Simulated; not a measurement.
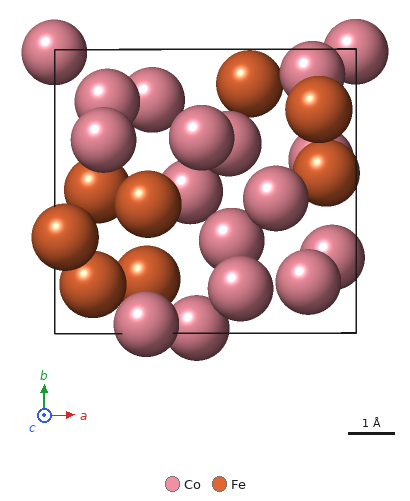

Starting frame of a dynamics run of an amorphous cell of composition FeCo₂ (24 atoms in the cell). It starts from the last geometry of an earlier run, with fresh velocities. The picture is a spheres-only view of the simulation cell, seen along the c axis.

The calculation used an electronic-structure code, DFT PBE, scalar-relativistic, plane waves, PAW.

Input file:
```yaml
crystal:
  lattice:
    - [6.685024, 0.006599, -0.19647]
    - [0.006599, 6.29341, 0.020057]
    - [-0.19647, 0.020057, 6.445154]
  atoms:
    - { symbol: Co, position: [0.4489259651, 0.4999553219, 0.2091387842] }
    - { symbol: Co, position: [0.586801464, 0.3263753, 0.4760472797] }
    - { symbol: Co, position: [0.9196947161, 0.2659723294, 0.3185509696] }
    - { symbol: Co, position: [0.8546132238, 0.9132852929, 0.4643450366] }
    - { symbol: Co, position: [0.3226576961, 0.8224796267, 0.2970675483] }
    - { symbol: Co, position: [0.4868444222, 0.6890269549, 0.872808694] }
    - { symbol: Co, position: [0.616142664, 0.157342123, 0.9854749371] }
    - { symbol: Co, position: [0.8411334679, 0.1800714677, 0.7112141318] }
    - { symbol: Co, position: [0.577131766, 0.6679477809, 0.5092095255] }
    - { symbol: Co, position: [0.9980723069, 0.9905184445, 0.1401091253] }
    - { symbol: Co, position: [0.303480377, 0.0326215656, 0.9372339176] }
    - { symbol: Co, position: [0.1613638576, 0.6818377259, 0.9797267174] }
    - { symbol: Co, position: [0.7332417915, 0.4744128328, 0.8492089958] }
    - { symbol: Co, position: [0.4703462025, 0.0188817924, 0.617279404] }
    - { symbol: Co, position: [0.8839850159, 0.6097807837, 0.1822861427] }
    - { symbol: Co, position: [0.1739167671, 0.8171613058, 0.636409483] }
    - { symbol: Fe, position: [0.6466386729, 0.8781443661, 0.1180683655] }
    - { symbol: Fe, position: [0.3087919153, 0.4551615704, 0.7098949285] }
    - { symbol: Fe, position: [0.900329484, 0.5635463715, 0.5410359928] }
    - { symbol: Fe, position: [0.0339445331, 0.3397505069, 0.9693646107] }
    - { symbol: Fe, position: [0.1262179585, 0.1729900909, 0.6285398361] }
    - { symbol: Fe, position: [0.1417928146, 0.5062780117, 0.3774167532] }
    - { symbol: Fe, position: [0.8761145943, 0.7874406054, 0.8237215697] }
    - { symbol: Fe, position: [0.305155261, 0.1910895453, 0.2765974737] }
  symmetry: { detect: false }
basis:
  ecutwfc: 420
  xc_grid: 1
kpoints:
  mp_grid: { grid: [1, 1, 1], shift: [0.25, 0.25, 0.25] }
hamiltonian:
  xc: pbe
scf:
  occupations: { method: fermi_dirac, width: 0.0888 }
  lower_state_search: "off"
  convergence: { dr2_threshold: 1.0e-05 }
output:
  forces: true
  stress: true
md:
  timestep: 3.0
  n_steps: 27
  ensemble: nvt_langevin
  friction: 0.015
  temperature: 1030.0
  initial_velocities: maxwell_boltzmann
  seed: 89964
```

Launched with:
```bash
dft run input.yaml --threads 2 --pin off --max-ram 5120MiB --backend cpu --events-out ev --progress --plain --runs-dir out
```

### Predict how the run goes.

Over the second half the temperature averages 923 K (spread ±153 K). The potential energy in the second half lies on average 55.6 meV per atom below the first frame. The first frame is far from relaxed (forces up to 5.0 eV/Å), so much of the motion is the structure settling. The mean pressure there is −0.5 GPa. In the second half of the run the atoms are, in the root-mean-square, this far from where they began (common drift taken out): Fe 0.35 Å, Co 0.28 Å. The run lasts only 81 fs, too short to tell vibration from diffusion.

Along the run (each row but the first and the last is the mean over the interval that it begins):

| time (fs) | potential energy (meV/atom) | T (K) | p (GPa) |
| --- | --- | --- | --- |
| 0.0 | 0.0 | 987 | 3.5 |
| 9.0 | -31.9 | 1217 | 2.1 |
| 18.0 | -44.4 | 1153 | 1.2 |
| 27.0 | -46.9 | 1104 | 0.7 |
| 36.0 | -54.8 | 1129 | 0.2 |
| 45.0 | -56.4 | 1100 | -0.1 |
| 54.0 | -49.4 | 921 | -0.2 |
| 63.0 | -49.3 | 803 | -0.4 |
| 72.0 | -60.8 | 771 | -1.0 |
| 81.0 | -73.3 | 963 | -1.3 |

The paths of the atoms:

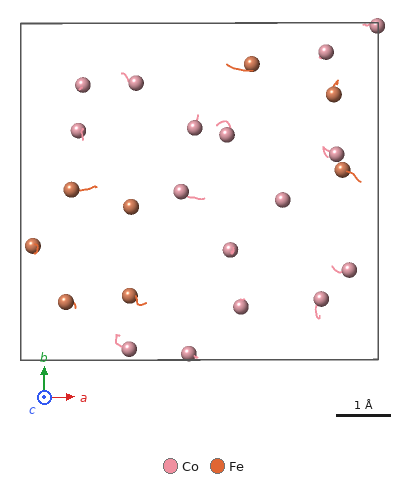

Limits of the set-up: the k-point mesh may be coarse for a cell with partly filled bands; the periodic images lie only 6.3 Å apart, so the values are limited by the cell's size.

The run took 6.9 min on 2 threads of AMD EPYC (Zen 3) (shared host), peak memory 0.71 GiB.
